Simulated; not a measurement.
# SnCl2 monolayer (1T): following an unstable mode, part 2 of 2

Wanted: the energy along a soft mode of SnCl2 monolayer (1T) and the structure at the end.

DFT LDA, scalar-relativistic, plane waves, PAW.

So far, highest frequency on the path or at a solved wavevector (cm⁻¹): step 2 (phonons on a q mesh) 212. Also lowest frequency on the path (cm⁻¹): step 2 -85.6.

## Step 6: Relaxing from the distorted cell

Starting from the lowest point found, all atoms and the cell are let go, so that strain and other modes of the same symmetry can join in.

input.yaml

```yaml
crystal:
  lattice:
    - [6.2037373226, 3.5817294132, 0.0]
    - [0.0, 7.1634588264, 0.0]
    - [0.0, 0.0, 29.2]
  atoms:
    - { symbol: Sn, position: [0.6666666082, 0.6666667251, 0.340812232] }
    - { symbol: Sn, position: [5.84e-08, -5.84e-08, 0.3441192153] }
    - { symbol: Sn, position: [0.3333333333, 0.3333333333, 0.342465813] }
    - { symbol: Cl, position: [-0.0257916486, 0.3849135585, 0.3934246559] }
    - { symbol: Cl, position: [0.3849135586, 0.6408778036, 0.3934246602] }
    - { symbol: Cl, position: [0.6408743477, 0.9742105089, 0.3934246581] }
    - { symbol: Cl, position: [0.2817531081, 1.0257888419, 0.2915068467] }
    - { symbol: Cl, position: [0.6924555297, 0.2817531081, 0.2915068509] }
    - { symbol: Cl, position: [1.0257894911, 0.6924589856, 0.2915068488] }
  periodic: [true, true, false]
kpoints:
  mp_grid: { grid: [6, 6, 1] }
hamiltonian:
  xc: lda
scf:
  occupations: { method: fixed }
output:
  forces: true
  stress: true
  eigenvalues: true
  write_density: true
  write_potential: true
  elf: true
  volumetric_format: npy
relax:
  adjacent_minimum: "off"
  f_tol: 0.002
  max_steps: 120
  cell: { stress_2d_tol: 0.005 }
```

Run with:

```bash
dft run input.yaml --threads 8 --pin off --max-ram 14336MiB --backend cpu --events-out ev --progress --plain --runs-dir out
```

Numbers of over 12 decimals in the logs are rounded to 6 here.

Output:

```text
[...]
Crystal: 9 atoms, lattice volume = 1297.654 Å³
Basis set: ecut = 420 eV, 25243 PW (Γ)
Bands: 51, of which v1, the nominal top of the filled ones, is band 42 counted from 1 (41 counted from 0)
Symmetry: 6 space group operations
[...]
k-points: 8 of 36
[...]
SCF iter   1: F=—  HF=-23910.988165 eV  |F-HF|=—  |Δ(HF+E_count)|=         —  Δρ=2.96e-3  dr2=1.52e-1  ethr=1.77e-3  ⟨swp⟩=7.2  Hψ=1847  notcnv=0  defer=51
[...]
SCF iter   7: F=-23910.937171 eV  HF=-23910.937171 eV  |F-HF|=4.63e-9  |Δ(HF+E_count)|=   1.13e-7  Δρ=7.18e-7  dr2=9.33e-9  ethr=1.19e-10  ⟨swp⟩=29.5  Hψ=4913  notcnv=0
SCF 1 converged in 7 iterations: F = -23910.937171 eV  dr2 = 9.33e-9
[...]
relax step   1: F+E_penalty+E_count = -23910.93717142 eV  Δ(F+E_penalty+E_count) = +0.000e0 eV  max|allowed force component| = 2.958e-1 eV/Å  Δτ_max = 0.0000 Å  P = +0.235 N/m  Ω = 1297.654 Å³  fix = [c, alpha, beta]  reactions: c +0.000 N/m  (7 SCF iters, dr2 threshold 1.00e-7 eV, accepted)
Crystal: 9 atoms, lattice volume = 1314.896 Å³
Basis set: ecut = 420 eV, 25585 PW (Γ)
[...]
iter 1 solved again at ethr=1.14e-4 eV; its pass at ethr=3.10e-3 eV (dr2=9.57e-2 eV) is discarded
[...]
SCF iter   8: F=-23911.027651 eV  HF=-23911.027651 eV  |F-HF|=6.69e-10  |Δ(HF+E_count)|=   1.30e-8  Δρ=3.06e-7  dr2=1.89e-9  ethr=2.27e-11  ⟨swp⟩=8.0  Hψ=2849  notcnv=0
SCF 2 converged in 8 iterations: F = -23911.027651 eV  dr2 = 1.89e-9
relax step   2: F+E_penalty+E_count = -23911.02765087 eV  Δ(F+E_penalty+E_count) = -9.048e-2 eV  max|allowed force component| = 1.206e-1 eV/Å  Δτ_max = 0.1509 Å  P = +0.155 N/m  Ω = 1314.896 Å³  energy of the carried Pulay correction = -3.605e-4 eV  fix = [c, alpha, beta]  reactions: c +0.000 N/m  (8 SCF iters, dr2 threshold 9.00e-7 eV, accepted)
Crystal: 9 atoms, lattice volume = 1327.145 Å³
Basis set: ecut = 420 eV, 25897 PW (Γ)
[...]
SCF iter   8: F=-23911.052098 eV  HF=-23911.052098 eV  |F-HF|=9.06e-10  |Δ(HF+E_count)|=   3.04e-9  Δρ=3.71e-7  dr2=1.97e-9  ethr=6.24e-11  ⟨swp⟩=9.4  Hψ=3155  notcnv=0
SCF 3 converged in 8 iterations: F = -23911.052098 eV  dr2 = 1.97e-9
relax step   3: F+E_penalty+E_count = -23911.05209817 eV  Δ(F+E_penalty+E_count) = -2.445e-2 eV  max|allowed force component| = 1.471e-1 eV/Å  Δτ_max = 0.1951 Å  P = -0.079 N/m  Ω = 1327.145 Å³  energy of the carried Pulay correction = -6.137e-4 eV  fix = [c, alpha, beta]  reactions: c -0.000 N/m  (8 SCF iters, dr2 threshold 9.00e-7 eV, accepted)
[...]
relax step   4: F+E_penalty+E_count = -23911.06449421 eV  Δ(F+E_penalty+E_count) = -1.240e-2 eV  max|allowed force component| = 2.824e-2 eV/Å  Δτ_max = 0.0590 Å  P = +0.153 N/m  Ω = 1329.939 Å³  energy of the carried Pulay correction = -6.711e-4 eV  fix = [c, alpha, beta]  reactions: c +0.000 N/m  (8 SCF iters, dr2 threshold 9.00e-7 eV, accepted)
[...]
relax step   5: F+E_penalty+E_count = -23911.06591425 eV  Δ(F+E_penalty+E_count) = -1.420e-3 eV  max|allowed force component| = 1.357e-2 eV/Å  Δτ_max = 0.0096 Å  P = +0.045 N/m  Ω = 1333.303 Å³  energy of the carried Pulay correction = -7.401e-4 eV  fix = [c, alpha, beta]  reactions: c +0.000 N/m  (5 SCF iters, dr2 threshold 4.99e-8 eV, accepted)
[...]
relax step   6: F+E_penalty+E_count = -23911.06619976 eV  Δ(F+E_penalty+E_count) = -2.855e-4 eV  max|allowed force component| = 1.797e-3 eV/Å  Δτ_max = 0.0043 Å  P = +0.003 N/m  Ω = 1337.649 Å³  energy of the carried Pulay correction = -8.290e-4 eV  fix = [c, alpha, beta]  reactions: c +0.000 N/m  (5 SCF iters, dr2 threshold 1.15e-8 eV, accepted)
[...]
relax step   7: F+E_penalty+E_count = -23911.06711428 eV  Δ(F+E_penalty+E_count) = -9.145e-4 eV  max|allowed force component| = 2.186e-3 eV/Å  Δτ_max = 0.0000 Å  P = +0.004 N/m  Ω = 1337.649 Å³  fix = [c, alpha, beta]  reactions: c +0.000 N/m  stress off target by 4.48e-3 N/m on what of the cell is left free  SCF on the basis re-selected at this cell (its energy is not comparable with the rows above)  (7 SCF iters)
[...]
relax step   8: F+E_penalty+E_count = -23911.06711655 eV  Δ(F+E_penalty+E_count) = -2.269e-6 eV  max|allowed force component| = 2.139e-3 eV/Å  Δτ_max = 0.0015 Å  P = +0.014 N/m  Ω = 1337.649 Å³  fix = [c, alpha, beta]  reactions: c +0.000 N/m  (6 SCF iters, dr2 threshold 2.99e-10 eV, accepted)
[...]
relax step   9: F+E_penalty+E_count = -23911.06711290 eV  Δ(F+E_penalty+E_count) = +3.649e-6 eV  max|allowed force component| = 2.796e-4 eV/Å  Δτ_max = 0.0006 Å  P = +0.001 N/m  Ω = 1338.360 Å³  energy of the carried Pulay correction = -1.463e-5 eV  fix = [c, alpha, beta]  reactions: c +0.000 N/m  (5 SCF iters, dr2 threshold 3.04e-10 eV, accepted)
[...]
SCF iter   6: F=-23911.067130 eV  HF=-23911.067130 eV  |F-HF|=2.18e-9  |Δ(HF+E_count)|=   2.94e-8  Δρ=6.64e-9  dr2=3.90e-13  ethr=1.00e-12  ⟨swp⟩=21.9  Hψ=3637  notcnv=0
SCF 10 converged in 6 iterations: F = -23911.067130 eV  dr2 = 3.90e-13
relax step  10: F+E_penalty+E_count = -23911.06712964 eV  Δ(F+E_penalty+E_count) = -1.674e-5 eV  max|allowed force component| = 2.787e-4 eV/Å  Δτ_max = 0.0000 Å  P = +0.001 N/m  Ω = 1338.360 Å³  fix = [c, alpha, beta]  reactions: c +0.000 N/m  stress off target by 6.92e-4 N/m on what of the cell is left free  SCF on the basis re-selected at this cell (its energy is not comparable with the rows above)  (6 SCF iters)
[...]
SCF converged after 6 iterations
Free energy (F): -23911.067130 eV
[...]
Internal energy: -23911.067130 eV  (E = F + TS)
E sigma→0 (E₀):  -23911.067130 eV
Fermi energy:    -6.619487 eV
[...]
--- Forces (eV/Å), atoms counted from 1 ---
  atom   1  Sn     0.00000000     0.00000000     0.00006676
  atom   2  Sn    -0.00000000    -0.00000000    -0.00006676
  atom   3  Sn     0.00000000    -0.00000000     0.00000000
  atom   4  Cl     0.00024914     0.00012582    -0.00021451
  atom   5  Cl    -0.00001560    -0.00027868    -0.00021451
  atom   6  Cl    -0.00023354     0.00015285    -0.00021451
  atom   7  Cl     0.00001560     0.00027868     0.00021451
  atom   8  Cl    -0.00024914    -0.00012582     0.00021451
  atom   9  Cl     0.00023354    -0.00015285     0.00021451
  max |Σ_I F_I| component: 2.33e-18 eV/Å
--- 2D stress c σ (N/m, compression-positive) ---
        0.000692      -0.000000       0.000000
        0.000000       0.000692      -0.000000
        0.000000      -0.000000       0.000000
  P = ½ c Tr σ = 0.0007 N/m
--- Band table (eV; the first three rows and the last of 8) ---
  k-point 0: bands = [... 38 lower, -8.4289, -7.6257, -6.8626, -6.6195, -4.1741, -2.6503, -2.6503, -2.0047, ... 5 higher]
  k-point 1: bands = [... 38 lower, -8.3336, -7.3640, -6.9054, -6.7006, -3.9908, -2.7895, -2.5697, -2.3101, ... 5 higher]
  k-point 2: bands = [... 38 lower, -8.2785, -7.1056, -7.0661, -6.7493, -3.5835, -2.9332, -2.7718, -2.6065, ... 5 higher]
  k-point 7: bands = [... 38 lower, -8.3064, -7.1349, -7.1349, -6.7363, -3.5090, -3.2003, -3.2003, -2.2321, ... 5 higher]
--- Relaxed structure (8 steps of the walk, 8 accepted, 2 SCFs on fresh bases) ---
  F+E_penalty+E_count = -23911.06712964 eV   max|allowed force component| = 2.787e-4 eV/Å   (the final SCF, on the basis selected at the relaxed cell)
  cell:  # Å, volume = 1338.3600 Å³
    - [6.300288, 3.637473, 0]
    - [1.3438752590213603e-18, 7.274945, 0]
    - [0, 0, 29.2]
  atoms:
    - { symbol: Sn, position: [0.666667, 0.666667, 0.330848] }
    - { symbol: Sn, position: [1.8946577484773436e-17, -3.67013385518493e-17, 0.354084] }
    - { symbol: Sn, position: [0.333333, 0.333333, 0.342466] }
    - { symbol: Cl, position: [-0.038217, 0.411951, 0.388492] }
    - { symbol: Cl, position: [0.411951, 0.626266, 0.388492] }
    - { symbol: Cl, position: [0.626266, 0.961783, 0.388492] }
    - { symbol: Cl, position: [0.254716, 1.040401, 0.296440] }
    - { symbol: Cl, position: [0.704883, 0.254716, 0.296440] }
    - { symbol: Cl, position: [1.040401, 0.704883, 0.296440] }
```

Run time: 31 s. Hardware: 8 threads of Intel Xeon 6975P-C (Granite Rapids), shared host; peak memory 3 GiB; 3.8 min of CPU time.

Step by step:

```csv
step,energy less that of the first step (eV),largest force component (eV/Å),volume (Å³)
1,0.0000,0.2958,1297.65
2,-0.0905,0.1206,1314.90
3,-0.1149,0.1471,1327.14
4,-0.1273,0.0282,1329.94
5,-0.1287,0.0136,1333.30
6,-0.1290,0.0018,1337.65
7*,-0.1299,0.0022,1337.65
8,-0.1299,0.0021,1337.65
9,-0.1299,0.0003,1338.36
10*,-0.1300,0.0003,1338.36
```

Relaxation steps marked * repeat the geometry before them on a plane-wave basis chosen anew for their cell, so energy and pressure can jump there.

The run keeps the 6 symmetry operations that it works with, so distortions that break them were not tested.

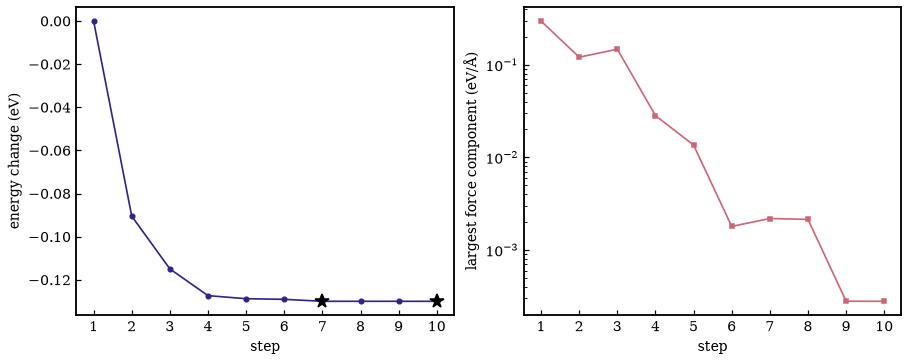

Energy and largest force along the relaxation. Stars mark steps on a basis chosen anew.

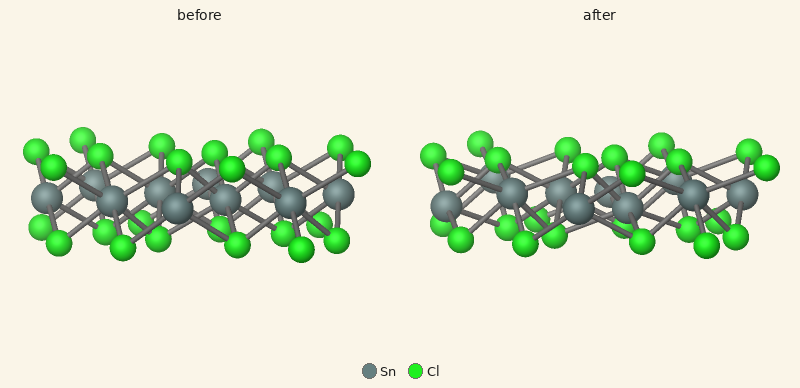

Before and after, at one scale.

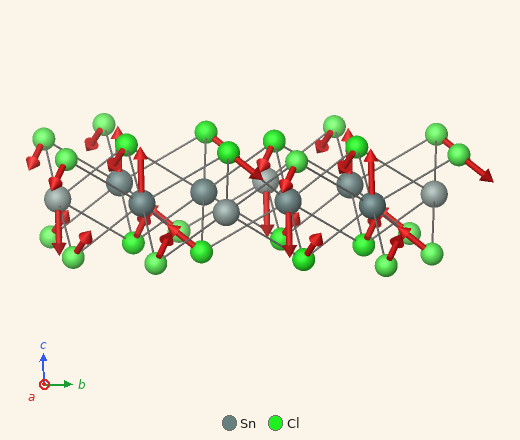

Displacements in the relaxation, exaggerated, measured against the changing cell; the longest in the cell stands for 0.29 Å. Some periodic images of atoms are drawn too.

```csv
cell as run,before,after,change
a (Å),7.163,7.275,+1.6 %
b (Å),7.163,7.275,+1.6 %
```

The atoms that moved most (Å, along periodic axes as changes of fractional coordinates times the final cell, across vacuum about the mean position):

| atom | dx | dy | dz | length |
| --- | --- | --- | --- | --- |
| Sn2 | 0.000 | 0.000 | 0.291 | 0.291 |
| Sn1 | 0.000 | 0.000 | -0.291 | 0.291 |
| Cl7 | -0.170 | 0.008 | 0.144 | 0.223 |
| Cl5 | 0.170 | -0.008 | -0.144 | 0.223 |
| Cl4 | -0.078 | 0.151 | -0.144 | 0.223 |
| Cl8 | 0.078 | -0.151 | 0.144 | 0.223 |
| Cl9 | 0.092 | 0.144 | 0.144 | 0.223 |
| Cl6 | -0.092 | -0.144 | -0.144 | 0.223 |

The relaxed structure:

```cif
data_structure
_symmetry_space_group_name_H-M 'P 1'
_symmetry_Int_Tables_number 1
_cell_length_a 7.2749
_cell_length_b 7.2749
_cell_length_c 29.2000
_cell_angle_alpha 90.000
_cell_angle_beta 90.000
_cell_angle_gamma 60.000
_cell_volume 1338.36
loop_
_atom_site_label
_atom_site_type_symbol
_atom_site_fract_x
_atom_site_fract_y
_atom_site_fract_z
_atom_site_occupancy
Sn1 Sn 0.66667 0.66667 0.33085 1
Sn2 Sn 0.00000 0.00000 0.35408 1
Sn3 Sn 0.33333 0.33333 0.34247 1
Cl4 Cl 0.96178 0.41195 0.38849 1
Cl5 Cl 0.41195 0.62627 0.38849 1
Cl6 Cl 0.62627 0.96178 0.38849 1
Cl7 Cl 0.25472 0.04040 0.29644 1
Cl8 Cl 0.70488 0.25472 0.29644 1
Cl9 Cl 0.04040 0.70488 0.29644 1
```

Numbers from this step:

- gap on the k-mesh: 2.445 eV
- area per atom: 5.093 Å²

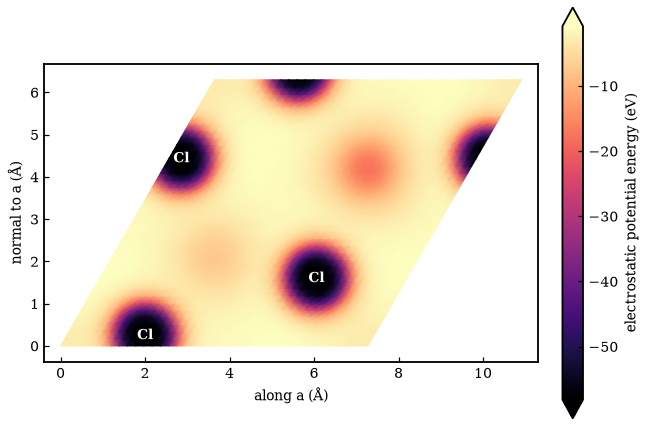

Electrostatic potential energy in the ab plane at fractional z = 0.296, with atoms of Cl within 0.2 Å of it. With pseudopotentials it is smooth inside the atoms' cores, unlike the true potential.

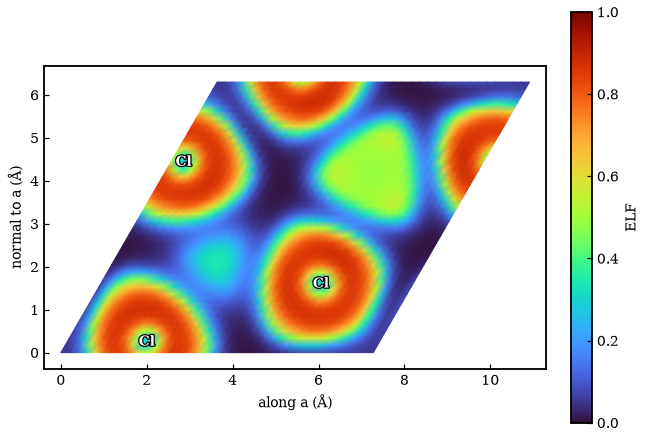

ELF in the ab plane at fractional z = 0.296, with atoms of Cl within 0.2 Å of it. It is the smooth field of the valence electrons, not physical close to the nuclei.

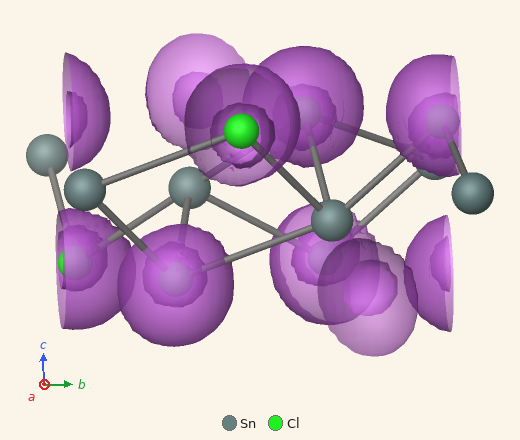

Surface of ELF = 0.82.

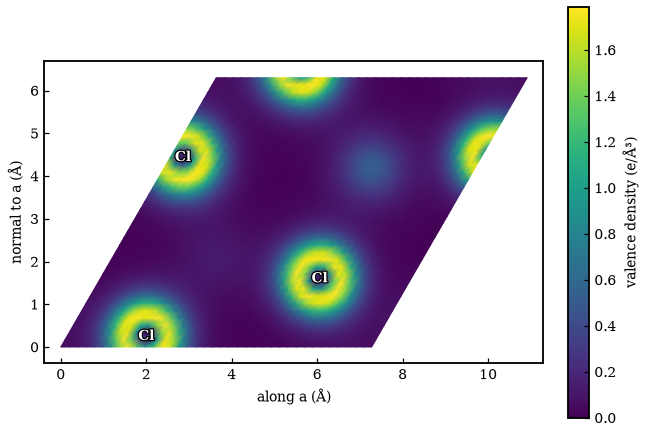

Valence density in the ab plane at fractional z = 0.296, with atoms of Cl within 0.2 Å of it. It is the smooth field of the valence electrons, not physical close to the nuclei.

The distorted start has space group P-3; the relaxation ends in P-3.

## Step 7: The new phase in its own primitive cell

The relaxed structure is symmetrised, reduced to its primitive cell and relaxed tightly, as its phonons need.

input.yaml

```yaml
crystal:
  lattice:
    - [6.3002875435, 3.6374727092, 0.0]
    - [0.0, 7.2749454184, 0.0]
    - [0.0, 0.0, 29.2]
  atoms:
    - { symbol: Sn, position: [0.6666666667, 0.6666666667, 0.330847527] }
    - { symbol: Sn, position: [0.0, 0.0, 0.3540839798] }
    - { symbol: Sn, position: [0.3333333333, 0.3333333333, 0.3424657534] }
    - { symbol: Cl, position: [-0.0382167659, 0.4119507964, 0.3884915985] }
    - { symbol: Cl, position: [0.4119507964, 0.6262659695, 0.3884915985] }
    - { symbol: Cl, position: [0.6262659695, 0.9617832341, 0.3884915985] }
    - { symbol: Cl, position: [0.2547158703, 1.0404006971, 0.2964399084] }
    - { symbol: Cl, position: [0.7048834326, 0.2547158703, 0.2964399084] }
    - { symbol: Cl, position: [1.0404006971, 0.7048834326, 0.2964399084] }
  periodic: [true, true, false]
kpoints:
  mp_grid: { grid: [6, 6, 1] }
hamiltonian:
  xc: lda
scf:
  occupations: { method: fixed }
output:
  forces: true
  stress: true
  eigenvalues: true
relax:
  adjacent_minimum: "off"
  f_tol: 0.001
  max_steps: 60
  cell: { stress_2d_tol: 0.002 }
```

Output:

```text
[...]
Crystal: 9 atoms, lattice volume = 1338.360 Å³
Basis set: ecut = 420 eV, 26089 PW (Γ)
Bands: 51, of which v1, the nominal top of the filled ones, is band 42 counted from 1 (41 counted from 0)
Symmetry: 6 space group operations
[...]
k-points: 8 of 36
[...]
- { symbol: Sn, position: [0.0, 0.0, 0.354084] }
    - { symbol: Sn, position: [0.333333, 0.333333, 0.342466] }
    - { symbol: Cl, position: [-0.038217, 0.411951, 0.388492] }
    - { symbol: Cl, position: [0.411951, 0.626266, 0.388492] }
    - { symbol: Cl, position: [0.626266, 0.961783, 0.388492] }
    - { symbol: Cl, position: [0.254716, 1.040401, 0.296440] }
    - { symbol: Cl, position: [0.704883, 0.254716, 0.296440] }
    - { symbol: Cl, position: [1.040401, 0.704883, 0.296440] }
[key lines of the parts left out:]
SCF converged after 8 iterations
Free energy (F): -23911.067130 eV
Fermi energy:    -6.619487 eV
P = ½ c Tr σ = 0.0007 N/m
```

The job ended after 6.5 s (8 threads; peak memory 3 GiB).

Little changed from the start: no atom moved by 0.005 Å and no cell edge by 0.1 %.

Numbers from this step:

```
direct gap on mesh : 2.445 eV
```

The largest force component left is 0.28 meV/Å, within the tolerances set.

## Step 8: Results

```json
{
 "unstable mode of the parent": "q = (0.333, 0.333, 0), 74i cm⁻¹",
 "depth at the lowest point sampled": "13.8 meV/atom",
 "largest atomic shift at that point": "0.32 Å",
 "space group reached (within 0.01 Å)": "P-3",
 "energy gained over the parent (first relaxation, on the mesh of the frozen mode)": "28.3 meV/atom",
 "area per atom, phase reached": "5.09 Å²",
 "gap on the k-mesh, phase reached": "2.45 eV"
}
```

**Reading.** Along this mode the structure falls into P-3, 28.3 meV/atom below the parent. At the parent's cell the well is 13.82 meV/atom deep on the steps tried, with its lowest point at a shift of 0.32 Å. Relaxing atoms and cell changes the gain by +14.44 meV/atom against the lowest step (energies at zero smearing). The modes of the phase reached were not computed on this path. Of the 2 patterns followed to their end from this parent, this one reaches the lowest energy. Each path keeps the symmetry of its pattern, so a lower phase may lie along a pattern not tried. In a sheet or slab the interpolated bending branch near Γ is rough, since the rotational sum rule isn't imposed. Spin-orbit coupling is left out, which can matter for the heavy elements here. The starting cell was built on a prototype and not taken from a measurement.

[Logs are printed without paths, hosts, clocks, repeated set-up lines and the standing remarks that a program may print on its own settings, such as how far it seeks lower states.]

[Hosts, paths, dates, database ids (printed as entryN), source tags and the programs' standing remarks are cut or masked in the printed files.]
